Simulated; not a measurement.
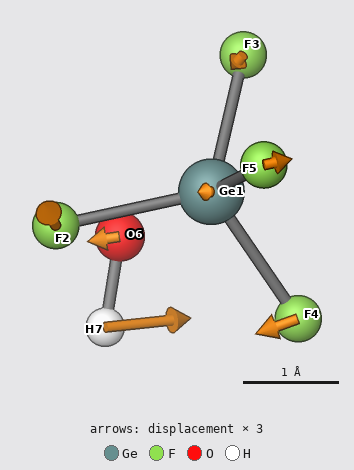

This is a relaxation of GeHOF₄ (multiplicity 2). The starting structure is drawn; orange arrows show the displacements, 3 times their true length. The two geometries are superimposed by the best rigid fit.

The picture is a ball-and-stick view, seen from a free direction.

The run was meant to prepare an end point of a later path (reaction) calculation, from a guessed geometry; whether the relaxed structure still is that end point isn't judged here.

Theory: UKS BHLYP-D4/def2-SVP.

Input
```yaml
crystal:
  periodic: [false, false, false]
  atoms:
    - { symbol: Ge, position_ang: [-0.074146, -0.265458, 0.419716] }
    - { symbol: F, position_ang: [-0.652209, -1.538461, 1.367533] }
    - { symbol: F, position_ang: [1.605815, -0.11672, 0.34073] }
    - { symbol: F, position_ang: [-0.906875, 1.191274, 0.676706] }
    - { symbol: F, position_ang: [-0.52146, -0.70801, -1.155372] }
    - { symbol: O, position_ang: [0.42651, 0.18979, 2.701571] }
    - { symbol: H, position_ang: [-0.390435, 0.446486, 3.158016] }
magnetization:
  spin_polarized: true
  initial_magnetization: 1
basis:
  gaussian: { orbitals: def2-SVP }
hamiltonian:
  xc: { name: BHLYP }
  dispersion: d4
relax:
  f_tol: 0.03
  max_steps: 50
```

Command:
```bash
dft run input.yaml --threads 4 --pin off --max-ram 5120MiB --backend cpu --events-out ev --progress --plain --runs-dir out
```

Q: Atoms of which element are displaced furthest, and by how much?

A: Hydrogen: up to 0.35 Å, against 0.21 Å for fluorine.

Q: What did the optimiser do to the structure, and how much energy did it gain?

A: After 14 accepted moves (15 points after the start) the energy has fallen by 0.36 kcal/mol. Largest force component: 0.35 eV/Å at the start, 0.028 eV/Å at the end. The line search rejected the trial step at point 9 of the run, counted from 0. The forces were under the threshold at step 4 (counted from 0), but the run went on from there. The atom that moves furthest after the best rigid fit is H7 (0.35 Å). Largest moves by element: H 0.35 Å, F 0.21 Å, O 0.12 Å, Ge 0.06 Å. Near-neighbour distances that change, for instance: Ge1–O6 2.380 → 2.446 Å.

Run time: the BHLYP-D4/def2-SVP relaxation behind this (7 atoms in its input) needed 22 s on 4 threads of AMD EPYC 9R45 (Zen 5), with a peak memory of 0.45 GiB. The host was shared with other jobs. The program was a development build.
